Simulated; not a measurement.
# Screened interactions in Rb2WCl6 (started from the K2PtCl6 type) (Fm-3m), part 2 of 2

Wanted: the parameters of a Hubbard-Kanamori model for Rb2WCl6 (started from the K2PtCl6 type) (Fm-3m).

Non-magnetic LDA, then constrained RPA, plane waves, PAW.

So far. Step 3 (Constrained RPA: W t2g, bands v1 to c2, 2×2×2 mesh …): On the W t2g shell, screening brings the on-site interaction from 9.9 eV down to U = 3.15 eV.

The structure was built from a prototype and need not be the compound's stable phase.

**4. Constrained RPA: W t2g + anion p, bands v19 to c2, 2×2×2 mesh, medium accuracy**

Level of this step: constrained RPA on LDA, plane waves, PAW.

File input.yaml:

```yaml
crystal:
  lattice:
    - [4.76752487, 4.76752487, 0.0]
    - [0.0, 4.76752487, 4.76752487]
    - [4.76752487, 0.0, 4.76752487]
  atoms:
    - { symbol: Rb, position: [0.25, 0.25, 0.25] }
    - { symbol: Rb, position: [0.75, 0.75, 0.75] }
    - { symbol: W, position: [0.0, 0.0, 0.0] }
    - { symbol: Cl, position: [0.2456832692, 0.2456832692, 0.7543167308] }
    - { symbol: Cl, position: [0.7543167308, 0.7543167308, 0.2456832692] }
    - { symbol: Cl, position: [0.2456832692, 0.7543167308, 0.2456832692] }
    - { symbol: Cl, position: [0.7543167308, 0.2456832692, 0.7543167308] }
    - { symbol: Cl, position: [0.7543167308, 0.2456832692, 0.2456832692] }
    - { symbol: Cl, position: [0.2456832692, 0.7543167308, 0.7543167308] }
kpoints:
  mp_grid: { grid: [4, 4, 4] }
hamiltonian:
  xc: lda
scf:
  occupations: { method: gaussian, width: 0.08 }
  n_extra_bands: 19
  max_iter: 150
  lower_state_search: "off"
output:
  crpa:
    kmesh: [2, 2, 2]
    target_bands: [v19, c2]
    projections:
      - { species: W, l: d, shell: 5, orbitals: [dxz, dyz, dxy] }
      - { species: Cl, l: p, shell: 3 }
  local_orbitals:
    kmesh: [4, 4, 4]
    orbitals:
      - { species: W, l: d, shell: 5, orbitals: [dxz, dyz, dxy] }
      - { species: Cl, l: p, shell: 3 }
    window: { bands: [v19, c2] }
    seedname: lo
```

Launch:

```sh
$ dft run input.yaml --threads 4 --pin off --max-ram 14745MiB --backend cpu --events-out ev --progress --plain --runs-dir out
```

Numbers of over 12 decimals in the logs are rounded to 6 here.

Log:

```text
[...]
Crystal: 9 atoms, lattice volume = 216.725 Å³
Basis set: ecut = 420 eV, 4279 PW (Γ)
Bands: 56, of which v1, the nominal top of the filled ones, is band 37 counted from 1 (36 counted from 0)
Symmetry: 48 space group operations
[...]
k-points: 8 of 64
[...]
SCF iter   1: F=—  HF=-22748.178916 eV  |F-HF|=—  |Δ(HF+E_count)|=         —  Δρ=7.17e-3  dr2=1.32e-1  ethr=1.77e-3  ⟨swp⟩=6.5  Hψ=2102  notcnv=0  defer=57
[...]
SCF iter   7: F=-22748.144885 eV  HF=-22748.144885 eV  |F-HF|=2.29e-10  |Δ(HF+E_count)|=   1.47e-8  Δρ=1.97e-6  dr2=1.19e-8  ethr=1.35e-10  ⟨swp⟩=13.2  Hψ=2017  notcnv=0
SCF 1 converged in 7 iterations: F = -22748.144885 eV  dr2 = 1.19e-8
[...]
cRPA screening: q 1/8
cRPA screening: q 2/8
cRPA screening: q 5/8 (q-point 4)
cRPA screening: q 8/8
SCF converged after 7 iterations
Free energy (F): -22748.144885 eV
[...]
Internal energy: -22748.120794 eV  (E = F + TS)
E sigma→0 (E₀):  -22748.132839 eV
Entropy (-TS):   -0.024091 eV (-2.677 meV/atom)
Fermi energy:    6.605164 eV
[...]
--- Band table (eV; the first three rows and the last of 8) ---
  k-point 0: bands = [... 33 lower, 4.0007, 4.0007, 4.0007, 6.3474, 6.3474, 6.3474, 9.7936, 10.2370, ... 15 higher]
  k-point 1: bands = [... 33 lower, 3.7378, 3.7378, 3.8460, 6.4698, 6.5532, 6.5532, 10.0679, 10.0679, ... 15 higher]
  k-point 2: bands = [... 33 lower, 3.5894, 3.6207, 3.6207, 6.5539, 6.7123, 6.7123, 9.9020, 9.9020, ... 15 higher]
  k-point 7: bands = [... 33 lower, 3.2110, 3.5719, 3.5719, 6.7015, 6.7015, 7.0900, 9.2402, 10.0093, ... 15 higher]
[...]
χ-basis size per q: N_G = 749..790
[...]
Each shell's averages of U are screened by what lies outside the whole window alone: parameters of one model of all the shells.
    Site 2, 5D, 3 of 5 d orbitals (Wannier functions 1, 2, 3; wannier90's mr 2, 3, 5):
      screened: U = 4.6140 eV, U' = 3.8190 eV, J = 0.3763 eV
      screened, to within: U = 6.6e-3 eV, U' = 6.6e-3 eV, J = 5.7e-4 eV
      bare: V = 12.6012 eV, V' = 11.5431 eV, J = 0.5135 eV
    Site 3, 3P, 3 of 3 p orbitals (Wannier functions 4, 5, 6; wannier90's mr 1, 2, 3):
      screened: U = 5.7329 eV, U' = 4.7000 eV, J = 0.4826 eV
      screened, to within: U = 9.2e-3 eV, U' = 9.2e-3 eV, J = 8.8e-4 eV
      bare: V = 13.5440 eV, V' = 12.0146 eV, J = 0.7188 eV
    Site 4, 3P, 3 of 3 p orbitals (Wannier functions 7, 8, 9; wannier90's mr 1, 2, 3):
      screened: U = 5.7329 eV, U' = 4.7000 eV, J = 0.4826 eV
      screened, to within: U = 9.2e-3 eV, U' = 9.2e-3 eV, J = 8.8e-4 eV
      bare: V = 13.5440 eV, V' = 12.0146 eV, J = 0.7188 eV
    Site 5, 3P, 3 of 3 p orbitals (Wannier functions 10, 11, 12; wannier90's mr 1, 2, 3):
      screened: U = 5.7329 eV, U' = 4.7000 eV, J = 0.4826 eV
      screened, to within: U = 9.2e-3 eV, U' = 9.2e-3 eV, J = 8.8e-4 eV
      bare: V = 13.5440 eV, V' = 12.0146 eV, J = 0.7188 eV
    Site 6, 3P, 3 of 3 p orbitals (Wannier functions 13, 14, 15; wannier90's mr 1, 2, 3):
      screened: U = 5.7329 eV, U' = 4.7000 eV, J = 0.4826 eV
      screened, to within: U = 9.2e-3 eV, U' = 9.2e-3 eV, J = 8.8e-4 eV
      bare: V = 13.5440 eV, V' = 12.0146 eV, J = 0.7188 eV
    Site 7, 3P, 3 of 3 p orbitals (Wannier functions 16, 17, 18; wannier90's mr 1, 2, 3):
      screened: U = 5.7329 eV, U' = 4.7000 eV, J = 0.4826 eV
      screened, to within: U = 9.2e-3 eV, U' = 9.2e-3 eV, J = 8.8e-4 eV
      bare: V = 13.5440 eV, V' = 12.0146 eV, J = 0.7188 eV
    Site 8, 3P, 3 of 3 p orbitals (Wannier functions 19, 20, 21; wannier90's mr 1, 2, 3):
      screened: U = 5.7329 eV, U' = 4.7000 eV, J = 0.4826 eV
      screened, to within: U = 9.2e-3 eV, U' = 9.2e-3 eV, J = 8.8e-4 eV
      bare: V = 13.5440 eV, V' = 12.0146 eV, J = 0.7188 eV
[...]
```

Wall time 2.1 min (4 threads of Arm Neoverse V1, shared host); peak memory 1.5 GiB; 7.9 min of CPU time.

Numbers from this step:

```
U                                                 : 4.614 eV
U prime (inter-orbital)                           : 3.819 eV
J                                                 : 0.3763 eV
bare V                                            : 12.60 eV
bare J                                            : 0.5135 eV
stated bound on U                                 : 0.006565 eV
U over bare V                                     : 0.3662
electrons in the window                           : 38.00
head of the constrained inverse dielectric matrix : 0.3331
least eigenvalue of the projection's overlap      : 0.6172
target functions                                  : 21
bands in the sums                                 : 78
r.m.s. miss of the model bands                    : 1.94e-4 eV
width of the target bands                         : 7.742 eV
weight of the projected orbitals in the window    : 0.9560
```

On the W t2g shell, screening brings the on-site interaction from 12.6 eV down to U = 4.61 eV.

Kanamori averages over each shell's functions. Crpa shells, by row:

| site | element | shell | orbitals | U (eV) | U' (eV) | J (eV) | bare V (eV) | bare V' (eV) | bare J (eV) | bound on U (eV) |
| --- | --- | --- | --- | --- | --- | --- | --- | --- | --- | --- |
| 3 | W | 5D | 3 | 4.614 | 3.819 | 0.3763 | 12.6 | 11.54 | 0.5135 | 0.006565 |
| 4 | Cl | 3P | 3 | 5.733 | 4.7 | 0.4826 | 13.54 | 12.01 | 0.7188 | 0.009166 |
| 5 | Cl | 3P | 3 | 5.733 | 4.7 | 0.4826 | 13.54 | 12.01 | 0.7188 | 0.009166 |
| 6 | Cl | 3P | 3 | 5.733 | 4.7 | 0.4826 | 13.54 | 12.01 | 0.7188 | 0.009166 |
| 7 | Cl | 3P | 3 | 5.733 | 4.7 | 0.4826 | 13.54 | 12.01 | 0.7188 | 0.009166 |
| 8 | Cl | 3P | 3 | 5.733 | 4.7 | 0.4826 | 13.54 | 12.01 | 0.7188 | 0.009166 |
| 9 | Cl | 3P | 3 | 5.733 | 4.7 | 0.4826 | 13.54 | 12.01 | 0.7188 | 0.009166 |

Projected local orbitals of the target window. The electronic bands at the labelled points (eV, zero at the Fermi level; # counts the bands kept):

| point | #16 | #17 | #18 | #19 | #20 | #21 |
| --- | --- | --- | --- | --- | --- | --- |
| Γ | -2.60 | -2.60 | -2.60 | -0.26 | -0.26 | -0.26 |
| X | -3.19 | -3.19 | -2.64 | -0.32 | 0.49 | 0.49 |
| U | -3.39 | -3.15 | -2.82 | -0.12 | 0.35 | 0.40 |
| jump to K | -3.39 | -3.15 | -2.82 | -0.12 | 0.35 | 0.40 |
| Γ | -2.60 | -2.60 | -2.60 | -0.26 | -0.26 | -0.26 |
| L | -3.02 | -2.98 | -2.98 | -0.05 | 0.11 | 0.11 |
| W | -3.39 | -3.03 | -3.03 | 0.10 | 0.10 | 0.48 |
| X | -3.19 | -3.19 | -2.64 | -0.32 | 0.49 | 0.49 |

The same for Kohn-Sham, solved directly:

| point | #16 | #17 | #18 | #19 | #20 | #21 |
| --- | --- | --- | --- | --- | --- | --- |
| Γ | -2.60 | -2.60 | -2.60 | -0.26 | -0.26 | -0.26 |
| X | -3.19 | -3.19 | -2.64 | -0.32 | 0.49 | 0.49 |
| U | -3.39 | -3.15 | -2.82 | -0.12 | 0.35 | 0.40 |
| K | -3.39 | -3.15 | -2.82 | -0.12 | 0.35 | 0.40 |
| Γ | -2.60 | -2.60 | -2.60 | -0.26 | -0.26 | -0.26 |
| L | -3.02 | -2.98 | -2.98 | -0.05 | 0.11 | 0.11 |
| W | -3.39 | -3.03 | -3.03 | 0.10 | 0.10 | 0.48 |
| X | -3.19 | -3.19 | -2.64 | -0.32 | 0.49 | 0.49 |

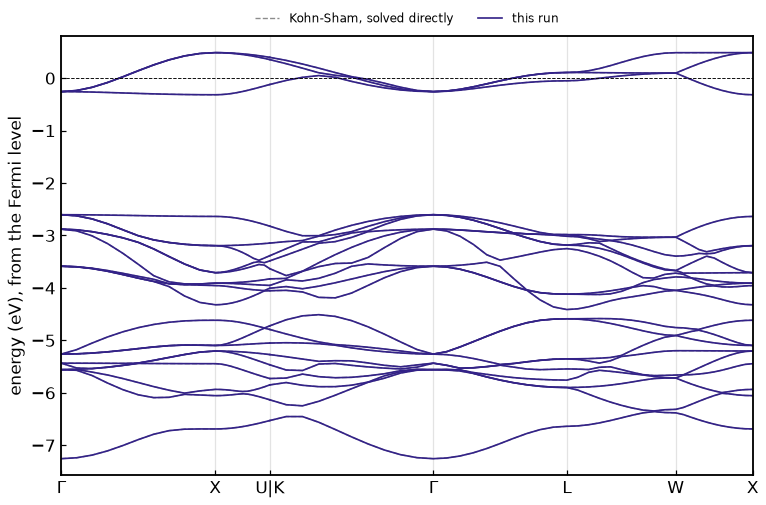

Electronic bands along the path; dashed: Kohn-Sham, solved directly.

Onsite levels, by row:

| orbital | level less Fermi level (eV) |
| --- | --- |
| W3 dxz | -1.387 |
| W3 dyz | -1.387 |
| W3 dxy | -1.387 |
| Cl4 pz | -3.793 |
| Cl4 px | -3.793 |
| Cl4 py | -5.163 |
| Cl5 pz | -3.793 |
| Cl5 px | -3.793 |
| Cl5 py | -5.163 |
| Cl6 pz | -3.793 |
| Cl6 px | -5.163 |
| Cl6 py | -3.793 |
| Cl7 pz | -3.793 |
| Cl7 px | -5.163 |
| Cl7 py | -3.793 |
| Cl8 pz | -5.163 |
| Cl8 px | -3.793 |
| Cl8 py | -3.793 |
| Cl9 pz | -5.163 |
| Cl9 px | -3.793 |
| Cl9 py | -3.793 |

Largest distinct elements between sites. Hoppings, by row:

| from | to | cell | distance (Å) | t (eV) |
| --- | --- | --- | --- | --- |
| W3 dyz | Cl8 py | -1 0 0 | 2.343 | -1.222 |
| Cl4 py | Cl5 py | -1 -1 1 | 4.685 | 0.859 |
| Cl9 py | Cl5 pz | 0 0 0 | 3.429 | -0.265 |
| Cl4 py | Cl7 py | -1 0 0 | 3.313 | 0.2449 |
| Cl5 py | Cl6 px | 0 0 0 | 3.429 | 0.2171 |
| Cl9 px | Cl7 pz | -1 1 0 | 3.313 | -0.2148 |
| Cl9 py | Cl8 py | -1 1 1 | 4.685 | -0.1888 |
| Cl8 pz | Cl5 pz | 0 0 0 | 3.429 | 0.1814 |
| Cl4 py | Cl7 px | -1 0 0 | 3.313 | 0.1084 |
| Cl6 py | Cl9 py | 0 0 -1 | 3.313 | -0.0764 |
| Cl6 py | Cl8 py | 0 0 0 | 3.429 | -0.0512 |
| Cl4 pz | W3 dyz | 1 0 0 | 5.349 | 0.0425 |

**5. The windows together**

Times are wall times on 4 threads of Arm Neoverse V1, shared host, good to a factor of about two.

| target | bands | functions | width (eV) | bare V (eV) | U (eV) | U′ (eV) | J (eV) | U/V | time |
| --- | --- | --- | --- | --- | --- | --- | --- | --- | --- |
| W t2g | v1–c2 | 3 | 0.80 | 9.94 | 3.15 | 2.60 | 0.24 | 0.32 | 24 s |
| W t2g + anion p | v19–c2 | 21 | 7.74 | 12.60 | 4.61 | 3.82 | 0.38 | 0.37 | 2.1 min |

**6. Summary of results**

- W t2g: U 3.15 eV, U′ 2.60 eV, J 0.24 eV, bare V 9.9 eV
- W t2g + anion p: U 4.61 eV, U′ 3.82 eV, J 0.38 eV, bare V 12.6 eV
- method: constrained RPA on non-magnetic LDA, 2×2×2 mesh, static; search for lower states off

In words: For W t2g, screening cuts the on-site interaction from 9.94 eV to 3.15 eV (32 %), while J goes only from 0.34 eV to 0.24 eV: the monopole is screened far more than the multipoles. U − 2J differs from U′ by +0.08 eV, so the Kanamori relation holds well. U is 3.9 times the width of the target bands. With the window W t2g + anion p U becomes 4.61 eV and the bare V 12.60 eV, so U/V goes from 0.32 to 0.37. The parent state is non-magnetic and the interaction static (zero frequency); U depends on the window and the orbitals, so it belongs to this model alone. The bands cross the Fermi level under this constraint, which need not be the crystal's state: magnetic order, correlation or a lattice distortion may open a gap. Spin-orbit coupling, which is strong for atoms this heavy, is left out. A window that holds the anion p bands defines a model with explicit ligands; its U belongs to that model and is not the U of DFT+U. Coarse meshes can leave U off its limit, most where the target bands are metallic.

[Paths, hosts, dates, memory and timing lines, banners, echoed tables and standing remarks are left out of the program output.]

[Logs are printed without paths, hosts, clocks, repeated set-up lines and the standing remarks that a program may print on its own settings, such as how far it seeks lower states.]

[Runs of the session that timed out or met a known fault of the program may be left out.]

[Hosts, paths, dates, database ids (printed as entryN), source tags and the programs' standing remarks are cut or masked in the printed files.]
